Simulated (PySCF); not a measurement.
# Si4H7O3: geometry relaxation

Si4H7O3, multiplicity 2, computed with PBE0-D3(BJ)/def2-SVP geometry optimisation, gas phase (PySCF 2.14.0).

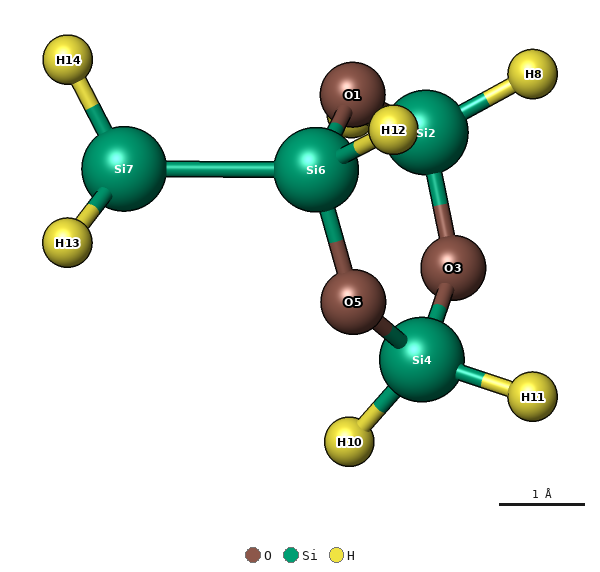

Fig. 1: The input geometry (ball-and-stick view, seen at a tilt; atoms are numbered from 1 in the order of the input). Bond lengths as drawn: H–Si 1.44 to 1.48 Å, O–Si 1.58 to 1.65 Å and Si–Si 2.27 Å.

Input file
```
{"job": {"xc": "PBE0", "basis": "def2-SVP", "d3": "d3bj", "grid": 2, "kind": "geom", "shake": 0.01}, "charge": 0, "multiplicity": 2}
O      0.191579    -0.297506     1.360657
Si    -1.242757    -1.069016     1.267700
O     -1.996326    -0.698931    -0.137609
Si    -1.519271     0.327495    -1.321808
O     -0.115373     0.972349    -0.986162
Si     0.848348     0.822514     0.336964
Si     2.773145    -0.129497    -0.406653
H     -2.069991    -0.565962     2.337442
H     -0.907327    -2.473386     1.229472
H     -1.362794    -0.481592    -2.503809
H     -2.541324     1.396131    -1.317705
H      0.669693     2.093214     1.052432
H      3.484830     0.567046    -1.484291
H      3.781089    -0.477465     0.587779
```

The first line tells a small driver script what to run in PySCF; the rest is the geometry in Å.

Hardware: 1 CPU thread, shared host.

Run as:
```bash
OMP_NUM_THREADS=1 python <driver script> task.json out
```

What the program printed
```
step   0  E = -1386.78450781  max force = 0.051768
step   1  E = -1386.80205418  max force = 0.012314
step   2  E = -1386.80298017  max force = 0.004565
step   3  E = -1386.80326564  max force = 0.001349
step   4  E = -1386.80332244  max force = 0.001259
step   5  E = -1386.80336704  max force = 0.001034
step   6  E = -1386.80339077  max force = 0.000840
step   7  E = -1386.80343731  max force = 0.001118
step   8  E = -1386.80350003  max force = 0.001160
step   9  E = -1386.80357867  max force = 0.001213
step  10  E = -1386.80363785  max force = 0.001180
step  11  E = -1386.80366397  max force = 0.000741
step  12  E = -1386.80367030  max force = 0.000363
optimisation converged
```

Trajectory as extended XYZ (Å, eV, eV/Å), 13 frames, from step=0 to step=12
```
14
Properties=species:S:1:pos:R:3:forces:R:3 step=0 energy=-37736.32857
O     0.1916   -0.2975    1.3607    0.7153   0.2894   0.0789
Si   -1.2428   -1.0690    1.2677   -0.2325  -0.3996   0.0934
O    -1.9963   -0.6989   -0.1376   -0.2412  -0.2906   0.1244
Si   -1.5193    0.3275   -1.3218   -2.6620  -0.3292  -0.7222
O    -0.1154    0.9724   -0.9862    2.0929   1.0540   0.0551
Si    0.8484    0.8225    0.3370    0.0978   0.3128   0.6825
Si    2.7731   -0.1295   -0.4067    0.1607  -0.0147  -0.2345
H    -2.0700   -0.5660    2.3374   -0.5536  -0.0157   0.8024
H    -0.9073   -2.4734    1.2295   -0.1050  -0.9289   0.2678
H    -1.3628   -0.4816   -2.5038   -0.1217  -0.2917  -0.9888
H    -2.5413    1.3961   -1.3177   -0.1387   0.1460  -0.4055
H     0.6697    2.0932    1.0524    0.4892   0.4972   0.1607
H     3.4848    0.5671   -1.4843    0.1256   0.2537  -0.5144
H     3.7811   -0.4775    0.5878    0.3731  -0.2826   0.6002
14
Properties=species:S:1:pos:R:3:forces:R:3 step=1 energy=-37736.80603
O     0.1894   -0.3065    1.3605   -0.0272   0.0954  -0.0380
Si   -1.2712   -1.1122    1.3089    0.1997   0.2857  -0.3994
O    -2.0148   -0.7037   -0.1263    0.0838   0.0489   0.0132
Si   -1.5891    0.3240   -1.3727   -0.2967  -0.2284   0.3952
O    -0.1172    0.9675   -0.9939    0.4312   0.1984   0.1429
Si    0.8800    0.8327    0.3458   -0.6332  -0.2095   0.0249
Si    2.8594   -0.0864   -0.3989    0.1957   0.0262  -0.0691
H    -2.1142   -0.6572    2.4336   -0.0984  -0.0367   0.1504
H    -1.0029   -2.5646    1.3210   -0.0402  -0.1611   0.0748
H    -1.4750   -0.4607   -2.6169   -0.0359  -0.0377  -0.2009
H    -2.5994    1.4103   -1.4502   -0.0123  -0.0039  -0.1022
H     0.8426    2.1406    1.0585    0.2004   0.0316  -0.0234
H     3.5487    0.6409   -1.5022   -0.0089   0.0522  -0.0982
H     3.8573   -0.4392    0.6471    0.0420  -0.0610   0.1298
14
Properties=species:S:1:pos:R:3:forces:R:3 step=2 energy=-37736.83123
O     0.1847   -0.3071    1.3612   -0.0542   0.0785  -0.0116
Si   -1.2747   -1.1097    1.3078    0.0588   0.0405  -0.0764
O    -2.0222   -0.7036   -0.1220    0.0578   0.0562  -0.0212
Si   -1.5978    0.3203   -1.3667   -0.1621  -0.1525   0.0721
O    -0.1181    0.9666   -0.9949    0.1837   0.1087   0.1014
Si    0.8743    0.8237    0.3430   -0.2347  -0.1405  -0.0491
Si    2.8774   -0.0785   -0.3999    0.1342   0.0237  -0.0174
H    -2.1229   -0.6656    2.4439   -0.0020  -0.0310   0.0178
H    -1.0217   -2.5727    1.3339   -0.0214  -0.0037   0.0266
H    -1.4940   -0.4587   -2.6269   -0.0141   0.0184  -0.0155
H    -2.6063    1.4077   -1.4643    0.0023  -0.0058  -0.0333
H     0.8871    2.1372    1.0476    0.1017   0.0024  -0.0094
H     3.5576    0.6601   -1.5085   -0.0273   0.0097  -0.0014
H     3.8703   -0.4343    0.6602   -0.0228  -0.0046   0.0175
14
Properties=species:S:1:pos:R:3:forces:R:3 step=3 energy=-37736.83899
O     0.1782   -0.3069    1.3597   -0.0446   0.0560   0.0147
Si   -1.2800   -1.1071    1.3101   -0.0092  -0.0621   0.0631
O    -2.0288   -0.7016   -0.1169    0.0162   0.0294  -0.0201
Si   -1.6085    0.3161   -1.3633   -0.0314  -0.0351  -0.0577
O    -0.1208    0.9631   -0.9987   -0.0119   0.0365   0.0435
Si    0.8723    0.8085    0.3329    0.0386  -0.0694  -0.0680
Si    2.8952   -0.0752   -0.4039    0.0145  -0.0047   0.0025
H    -2.1267   -0.6706    2.4522    0.0149   0.0000  -0.0167
H    -1.0379   -2.5730    1.3476    0.0017   0.0198  -0.0109
H    -1.5146   -0.4577   -2.6292    0.0070   0.0039   0.0284
H    -2.6138    1.4050   -1.4726    0.0043   0.0038   0.0101
H     0.9356    2.1240    1.0310    0.0200   0.0023   0.0040
H     3.5659    0.6835   -1.5048   -0.0066   0.0066   0.0151
H     3.8774   -0.4229    0.6701   -0.0136   0.0129  -0.0080
14
Properties=species:S:1:pos:R:3:forces:R:3 step=4 energy=-37736.84054
O     0.1747   -0.3035    1.3591   -0.0298   0.0401   0.0215
Si   -1.2821   -1.1057    1.3136   -0.0083  -0.0490   0.0433
O    -2.0309   -0.7004   -0.1135   -0.0025   0.0093  -0.0077
Si   -1.6142    0.3145   -1.3623    0.0122  -0.0003  -0.0446
O    -0.1242    0.9622   -1.0009   -0.0482   0.0176   0.0193
Si    0.8739    0.8012    0.3250    0.0647  -0.0371  -0.0424
Si    2.9006   -0.0789   -0.4085   -0.0155  -0.0138  -0.0020
H    -2.1276   -0.6699    2.4562    0.0102   0.0051  -0.0105
H    -1.0400   -2.5712    1.3520    0.0045   0.0116  -0.0129
H    -1.5222   -0.4602   -2.6271    0.0065  -0.0041   0.0190
H    -2.6184    1.4043   -1.4713    0.0043   0.0025   0.0102
H     0.9571    2.1172    1.0208    0.0018   0.0022   0.0015
H     3.5691    0.6930   -1.5012    0.0025   0.0060   0.0099
H     3.8776   -0.4174    0.6725   -0.0027   0.0098  -0.0045
14
Properties=species:S:1:pos:R:3:forces:R:3 step=5 energy=-37736.84175
O     0.1703   -0.2935    1.3606   -0.0106   0.0217   0.0245
Si   -1.2823   -1.1031    1.3195    0.0057  -0.0129  -0.0092
O    -2.0321   -0.6996   -0.1084   -0.0189  -0.0103   0.0098
Si   -1.6209    0.3128   -1.3603    0.0436   0.0165  -0.0083
O    -0.1308    0.9641   -1.0022   -0.0532   0.0068  -0.0021
Si    0.8767    0.7956    0.3148    0.0423  -0.0057  -0.0019
Si    2.9016   -0.0890   -0.4172   -0.0237  -0.0139  -0.0085
H    -2.1276   -0.6688    2.4617    0.0022   0.0036   0.0026
H    -1.0341   -2.5669    1.3555    0.0028  -0.0014  -0.0060
H    -1.5280   -0.4654   -2.6217    0.0003  -0.0080   0.0005
H    -2.6256    1.4022   -1.4672    0.0012   0.0001   0.0011
H     0.9827    2.1130    1.0060   -0.0062   0.0009  -0.0041
H     3.5703    0.6985   -1.4985    0.0082   0.0018   0.0004
H     3.8735   -0.4145    0.6717    0.0061   0.0008   0.0010
14
Properties=species:S:1:pos:R:3:forces:R:3 step=6 energy=-37736.84240
O     0.1677   -0.2810    1.3646   -0.0024   0.0151   0.0217
Si   -1.2796   -1.1003    1.3238    0.0127   0.0045  -0.0340
O    -2.0313   -0.7006   -0.1046   -0.0197  -0.0129   0.0167
Si   -1.6243    0.3119   -1.3578    0.0432   0.0116   0.0081
O    -0.1371    0.9697   -1.0005   -0.0369   0.0066  -0.0049
Si    0.8779    0.7974    0.3103    0.0159   0.0038   0.0129
Si    2.8964   -0.0986   -0.4247   -0.0156  -0.0059  -0.0082
H    -2.1267   -0.6704    2.4657   -0.0013   0.0001   0.0082
H    -1.0219   -2.5623    1.3570    0.0006  -0.0063  -0.0001
H    -1.5276   -0.4691   -2.6168   -0.0035  -0.0062  -0.0071
H    -2.6323    1.3981   -1.4646   -0.0011  -0.0014  -0.0049
H     0.9977    2.1166    0.9962   -0.0050  -0.0006  -0.0061
H     3.5678    0.6934   -1.5012    0.0070  -0.0028  -0.0041
H     3.8670   -0.4196    0.6669    0.0061  -0.0055   0.0016
14
Properties=species:S:1:pos:R:3:forces:R:3 step=7 energy=-37736.84367
O     0.1624   -0.2474    1.3770    0.0060   0.0065   0.0149
Si   -1.2698   -1.0930    1.3328    0.0171   0.0212  -0.0575
O    -2.0268   -0.7047   -0.0964   -0.0102  -0.0066   0.0210
Si   -1.6295    0.3105   -1.3513    0.0215  -0.0082   0.0245
O    -0.1523    0.9875   -0.9932    0.0013   0.0121  -0.0028
Si    0.8783    0.8095    0.3047   -0.0220   0.0111   0.0236
Si    2.8779   -0.1197   -0.4411    0.0035   0.0114  -0.0030
H    -2.1237   -0.6782    2.4747   -0.0050  -0.0056   0.0129
H    -0.9858   -2.5502    1.3608   -0.0026  -0.0099   0.0081
H    -1.5209   -0.4753   -2.6064   -0.0073  -0.0011  -0.0138
H    -2.6492    1.3851   -1.4612   -0.0039  -0.0031  -0.0117
H     1.0264    2.1326    0.9772   -0.0011  -0.0028  -0.0065
H     3.5581    0.6706   -1.5140    0.0010  -0.0105  -0.0095
H     3.8483   -0.4421    0.6509    0.0016  -0.0146  -0.0001
14
Properties=species:S:1:pos:R:3:forces:R:3 step=8 energy=-37736.84537
O     0.1551   -0.1954    1.3969    0.0114  -0.0029   0.0107
Si   -1.2520   -1.0819    1.3447    0.0113   0.0245  -0.0597
O    -2.0164   -0.7118   -0.0856    0.0072   0.0086   0.0159
Si   -1.6337    0.3089   -1.3418   -0.0140  -0.0347   0.0303
O    -0.1741    1.0182   -0.9797    0.0406   0.0235   0.0019
Si    0.8762    0.8339    0.3018   -0.0442   0.0131   0.0195
Si    2.8451   -0.1467   -0.4625    0.0203   0.0255   0.0044
H    -2.1180   -0.6937    2.4866   -0.0060  -0.0094   0.0118
H    -0.9271   -2.5309    1.3670   -0.0043  -0.0094   0.0122
H    -1.5046   -0.4807   -2.5929   -0.0075   0.0039  -0.0142
H    -2.6741    1.3625   -1.4592   -0.0045  -0.0036  -0.0138
H     1.0613    2.1616    0.9547    0.0018  -0.0043  -0.0041
H     3.5387    0.6272   -1.5393   -0.0072  -0.0154  -0.0115
H     3.8171   -0.4858    0.6237   -0.0051  -0.0195  -0.0032
14
Properties=species:S:1:pos:R:3:forces:R:3 step=9 energy=-37736.84751
O     0.1458   -0.1273    1.4240    0.0179  -0.0106   0.0124
Si   -1.2253   -1.0678    1.3584   -0.0022   0.0131  -0.0378
O    -1.9968   -0.7215   -0.0739    0.0249   0.0266   0.0013
Si   -1.6345    0.3082   -1.3302   -0.0497  -0.0597   0.0232
O    -0.2012    1.0629   -0.9589    0.0624   0.0396   0.0046
Si    0.8705    0.8716    0.3038   -0.0429   0.0069   0.0032
Si    2.7955   -0.1762   -0.4863    0.0258   0.0265   0.0102
H    -2.1086   -0.7188    2.4997   -0.0044  -0.0090   0.0048
H    -0.8460   -2.5042    1.3754   -0.0043  -0.0049   0.0096
H    -1.4742   -0.4822   -2.5778   -0.0039   0.0068  -0.0080
H    -2.7048    1.3295   -1.4604   -0.0025  -0.0020  -0.0095
H     1.0983    2.2030    0.9333    0.0023  -0.0043   0.0007
H     3.5047    0.5621   -1.5780   -0.0135  -0.0132  -0.0090
H     3.7700   -0.5539    0.5852   -0.0100  -0.0159  -0.0058
14
Properties=species:S:1:pos:R:3:forces:R:3 step=10 energy=-37736.84912
O     0.1392   -0.0707    1.4493    0.0189  -0.0093   0.0156
Si   -1.1987   -1.0569    1.3690   -0.0127  -0.0044  -0.0063
O    -1.9729   -0.7298   -0.0660    0.0289   0.0313  -0.0115
Si   -1.6302    0.3089   -1.3207   -0.0561  -0.0607   0.0071
O    -0.2234    1.1066   -0.9376    0.0482   0.0458   0.0056
Si    0.8633    0.9082    0.3113   -0.0240  -0.0055  -0.0151
Si    2.7463   -0.1960   -0.5047    0.0159   0.0142   0.0104
H    -2.0989   -0.7449    2.5079   -0.0015  -0.0040  -0.0024
H    -0.7731   -2.4808    1.3822   -0.0019  -0.0001   0.0030
H    -1.4380   -0.4777   -2.5668    0.0009   0.0055   0.0004
H    -2.7289    1.2977   -1.4642    0.0005   0.0009  -0.0015
H     1.1233    2.2401    0.9248    0.0017  -0.0026   0.0043
H     3.4633    0.5017   -1.6173   -0.0117  -0.0049  -0.0045
H     3.7222   -0.6212    0.5471   -0.0073  -0.0062  -0.0052
14
Properties=species:S:1:pos:R:3:forces:R:3 step=11 energy=-37736.84983
O     0.1353   -0.0258    1.4717    0.0125  -0.0079   0.0169
Si   -1.1738   -1.0494    1.3784   -0.0159  -0.0125   0.0111
O    -1.9477   -0.7369   -0.0597    0.0205   0.0189  -0.0144
Si   -1.6250    0.3097   -1.3124   -0.0358  -0.0381  -0.0036
O    -0.2434    1.1468   -0.9171    0.0183   0.0353   0.0023
Si    0.8560    0.9386    0.3190   -0.0024  -0.0096  -0.0206
Si    2.7015   -0.2097   -0.5220    0.0012   0.0007   0.0069
H    -2.0888   -0.7693    2.5139    0.0007   0.0015  -0.0054
H    -0.7101   -2.4616    1.3883    0.0008   0.0026  -0.0019
H    -1.4022   -0.4707   -2.5575    0.0033   0.0018   0.0053
H    -2.7487    1.2681   -1.4668    0.0019   0.0026   0.0041
H     1.1436    2.2685    0.9226    0.0006  -0.0004   0.0042
H     3.4187    0.4544   -1.6540   -0.0050   0.0024  -0.0014
H     3.6781   -0.6777    0.5099   -0.0006   0.0027  -0.0035
14
Properties=species:S:1:pos:R:3:forces:R:3 step=12 energy=-37736.85001
O     0.1352   -0.0104    1.4821    0.0056  -0.0062   0.0075
Si   -1.1626   -1.0482    1.3833   -0.0106  -0.0084   0.0114
O    -1.9345   -0.7410   -0.0570    0.0099   0.0021  -0.0088
Si   -1.6224    0.3094   -1.3082   -0.0129  -0.0114  -0.0062
O    -0.2530    1.1653   -0.9065   -0.0017   0.0187   0.0020
Si    0.8522    0.9500    0.3231    0.0068  -0.0064  -0.0125
Si    2.6819   -0.2125   -0.5321   -0.0056  -0.0056   0.0030
H    -2.0845   -0.7800    2.5158    0.0011   0.0032  -0.0036
H    -0.6845   -2.4556    1.3920    0.0014   0.0021  -0.0023
H    -1.3841   -0.4669   -2.5530    0.0024  -0.0009   0.0048
H    -2.7574    1.2535   -1.4666    0.0013   0.0019   0.0041
H     1.1517    2.2777    0.9252   -0.0002   0.0003   0.0027
H     3.3943    0.4411   -1.6729   -0.0010   0.0046  -0.0001
H     3.6613   -0.6973    0.4890    0.0035   0.0061  -0.0021
```

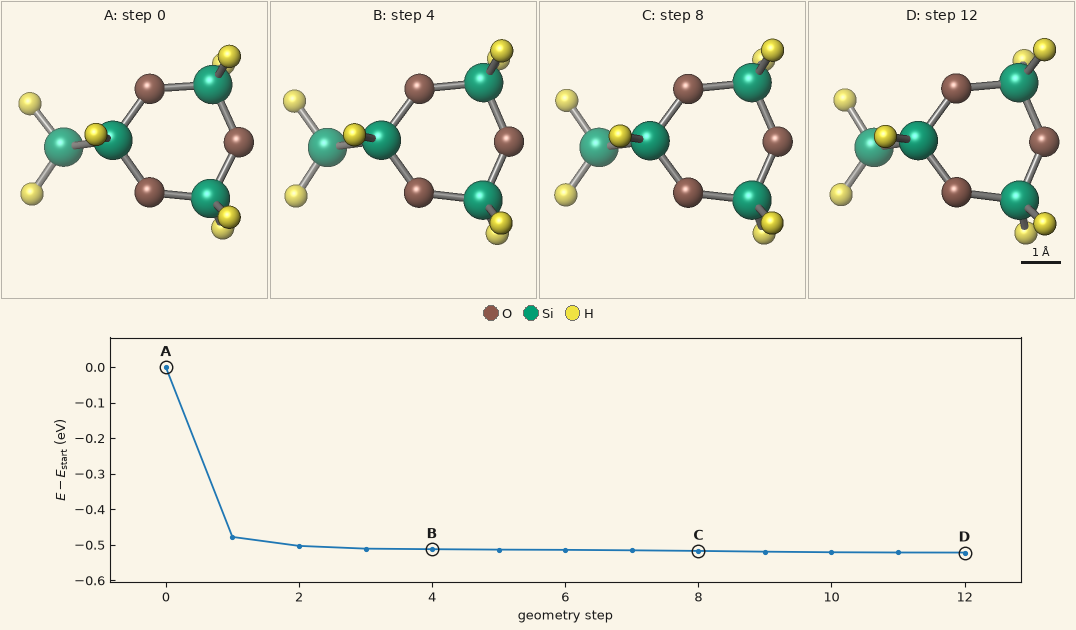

Fig. 2: Frames of the relaxation (ball-and-stick view, seen at a tilt) above the curves, on which the letters mark them (steps are counted from 0).

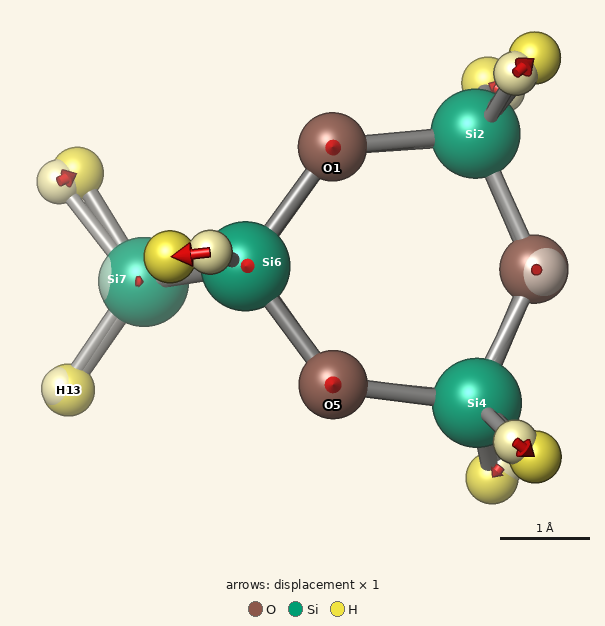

Fig. 3: Start (faint) and end (solid) with the displacements as red arrows, at true length (ball-and-stick view, seen at a tilt). The two geometries are laid on each other by the best rigid fit. The largest move after the best rigid fit is that of H12, 0.46 Å. Largest moves by element: H 0.46 Å, O 0.30 Å, Si 0.13 Å. Distances before and after: Si4–O5 1.581 → 1.664 Å, Si6–Si7 2.272 → 2.330 Å, Si2–H9 1.444 → 1.486 Å, Si2–H8 1.443 → 1.485 Å. Among the angles that change: Si7–Si6–H12 128.7° → 115.8°, H8–Si2–H9 119.5° → 111.5°, O3–Si4–H11 104.4° → 109.8°. The energy falls by 0.521 eV in 12 geometry steps. The largest force component goes from 2.7 to 0.019 eV/Å. (Atoms are counted from 1 in the order of the input.)

Key numbers

- outcome: converged
- total energy: −1386.803670 hartree
- ⟨S²⟩: 0.754
- dipole moment: 0.09 D
- point group: C1
- wall time: 3.4 min
- peak memory: 0.8 GiB

Hardware used: one thread of Intel Xeon 6975P-C. The machine was shared with other jobs.
